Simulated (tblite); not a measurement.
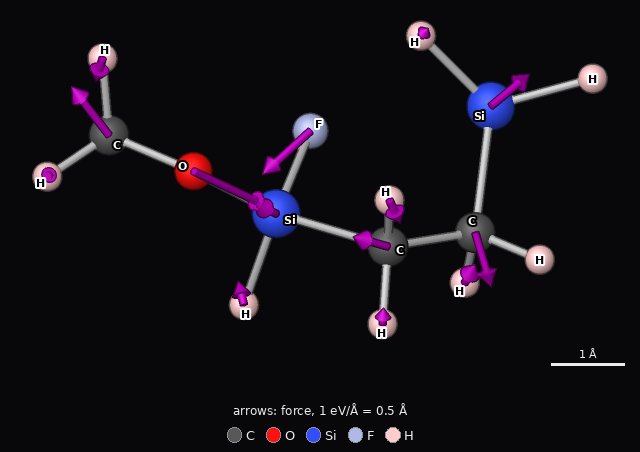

Starting geometry of C$_{3}$H$_{11}$FOSi$_{2}$ with the computed forces as purple arrows. Style: ball-and-stick. Shown at a tilt.

Method: GFN2-xTB geometry optimisation, gas phase in tblite. 

Question: Is this structure relaxed? If not, where do the atoms go?

Answer: It isn't relaxed: the largest force vector, on the O atom, is 3.18 eV/Å. The final displacements have little in common with the starting forces (cosine between the two patterns 0.16). An H atom moves most after the best rigid fit: 1.76 Å. By element the largest moves are H 1.76 Å, F 0.93 Å, Si 0.65 Å, C 0.55 Å, O 0.42 Å. Some distances before and after: F–Si 2.573 → 3.507 Å, Si–Si 3.331 → 3.626 Å, O–Si 1.703 → 1.614 Å, F–Si 1.680 → 1.621 Å. Among the angles between lasting bonds that change: C–O–Si 113.5° → 128.9°, C–Si–H 105.7° → 117.3°, F–Si–H 110.7° → 102.2°. Among other motions, groups turn about C–Si by about 50°, C–Si by about 50°, C–O by about 45°. Over 257 geometry steps the energy falls by 0.861 eV. Cost: 3.2 s on 1 thread of Arm Neoverse N1, on a shared host.
